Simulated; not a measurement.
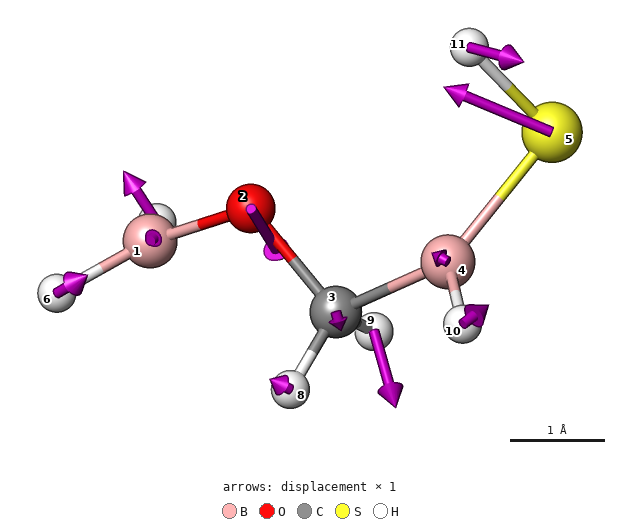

This is a relaxation of CH6B2OS. The starting structure is drawn; purple arrows show the displacements, at their true length. The two geometries are superimposed by the best rigid fit.

The picture is a ball-and-stick view, seen at a tilt.

The run was meant to prepare an end point of a later path (hydrogen shift) calculation, from a guessed geometry; whether the relaxed structure still is that end point isn't judged here.

Level of theory: RKS BLYP-D4/def2-SVP.

The input:
```yaml
crystal:
  periodic: [false, false, false]
  atoms:
    - { symbol: B, position_ang: [-0.2858, 1.5732, 1.3458] }
    - { symbol: O, position_ang: [0.2748, 0.4079, 0.7552] }
    - { symbol: C, position_ang: [-0.5896, -0.0666, -0.2853] }
    - { symbol: B, position_ang: [0.1804, -1.3529, -0.9102] }
    - { symbol: S, position_ang: [1.7957, -1.262, -1.7521] }
    - { symbol: H, position_ang: [-1.0719, 1.5415, 2.2511] }
    - { symbol: H, position_ang: [-0.0416, 2.6855, 0.9011] }
    - { symbol: H, position_ang: [-1.5187, -0.3459, 0.1166] }
    - { symbol: H, position_ang: [-0.667, 0.6986, -1.047] }
    - { symbol: H, position_ang: [-0.4603, -2.3972, -0.8478] }
    - { symbol: H, position_ang: [2.4492, -1.5391, -0.5066] }
basis:
  gaussian: { orbitals: def2-SVP }
hamiltonian:
  xc: blyp
  dispersion: d4
relax:
  f_tol: 0.02
  max_steps: 50
```

Command:
```bash
dft run input.yaml --threads 2 --pin off --max-ram 3072MiB --backend cpu --events-out ev --progress --plain --runs-dir out
```

Q: What happened in the run?

A: The energy falls by 2.128 eV in 18 accepted moves (21 points after the start). The largest force component goes from 2.6 to 0.015 eV/Å. The line search rejected the trial steps at points 11, 16, 19 of the run, counted from 0. The forces were under the threshold at step 17 (counted from 0), but the run went on from there. The atom that moves furthest after the best rigid fit is S5 (1.26 Å). By element the largest moves are S 1.26 Å, O 1.19 Å, H 0.97 Å, C 0.22 Å, B 0.22 Å. Near-neighbour distances that change, for instance: B1–O2 1.422 → 1.351 Å, S5–H11 1.434 → 1.365 Å, C3–H8 1.050 → 1.118 Å, C3–B4 1.624 → 1.576 Å. Bond angles that change, for instance: B1–O2–C3 109.6° → 123.6°, O2–C3–B4 104.8° → 114.2°, B4–S5–H11 89.6° → 97.3°. Among other motions, groups turn about B1–O2 by about 90°, B4–S5 by about 90°, O2–C3 by about 70°. Cost: 33 s on 2 threads of Intel(R) Xeon(R) Platinum 8488C (Sapphire Rapids), on a shared host, peak memory 0.17 GiB.
